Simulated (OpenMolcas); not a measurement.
# CH7NSn (SMILES C[NH][SnH3]): methods side by side

CH7NSn: 10 atoms, total charge 0, spin state singlet. As SMILES, `C[NH][SnH3]`. The shape is that of a PBE0-D4/def2-TZVP optimisation.

```xyz
10

C    -0.8984    0.7580   -0.8792
N    -0.3430   -0.5329   -0.5165
Sn    0.8973   -0.6294    1.0851
H    -1.6642    0.6376   -1.6527
H    -1.3968    1.2011   -0.0117
H    -0.1682    1.4946   -1.2475
H     0.0373   -1.0040   -1.3262
H     1.4517   -2.2390    1.1699
H    -0.0526   -0.1955    2.4337
H     2.2202    0.4584    0.9480
```

Quantity: the HOMO–LUMO gap, in eV. The values are calculated.

```json
{"level": "SVWN5/def2-SVP (core potential)", "kind": "LDA", "program": "OpenMolcas", "value (eV)": "4.32", "CPU time": "31 s"}
{"level": "BLYP/def2-SVP (core potential)", "kind": "GGA", "program": "OpenMolcas", "value (eV)": "4.43", "CPU time": "45 s"}
{"level": "revPBE/def2-SVP (core potential)", "kind": "GGA", "program": "OpenMolcas", "value (eV)": "4.55", "CPU time": "46 s"}
{"level": "M06-L/def2-SVP (core potential)", "kind": "meta-GGA", "program": "OpenMolcas", "value (eV)": "5.35", "CPU time": "59 s"}
{"level": "r2SCAN/def2-SVP (core potential)", "kind": "meta-GGA", "program": "OpenMolcas", "value (eV)": "5.13", "CPU time": "60 s"}
{"level": "BHLYP/def2-SVP (core potential)", "kind": "global hybrid", "program": "OpenMolcas", "value (eV)": "8.77", "CPU time": "38 s"}
{"level": "M06-2X/def2-SVP (core potential)", "kind": "hybrid meta-GGA", "program": "OpenMolcas", "value (eV)": "8.73", "CPU time": "51 s"}
{"level": "PBE0/def2-SVP (core potential)", "kind": "global hybrid", "program": "OpenMolcas", "value (eV)": "6.68", "CPU time": "44 s"}
```

The values span 4.32 to 8.77 eV. Orbital gaps aren't excitation energies; they tend to grow with the share of exact exchange. CPU times are rough (shared hosts).

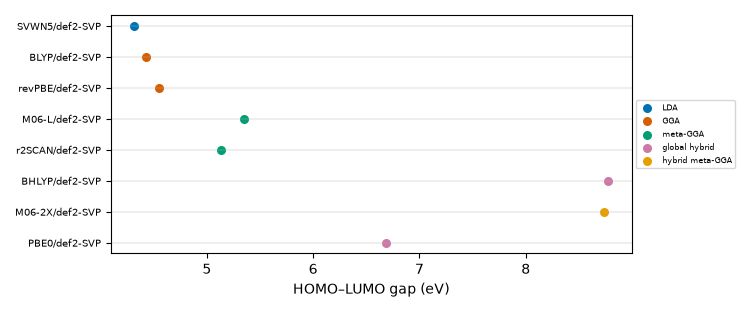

The values of the table, level by level.

Hardware used for the timed runs behind this: one thread of Arm Neoverse V2. The machines were shared with other jobs.
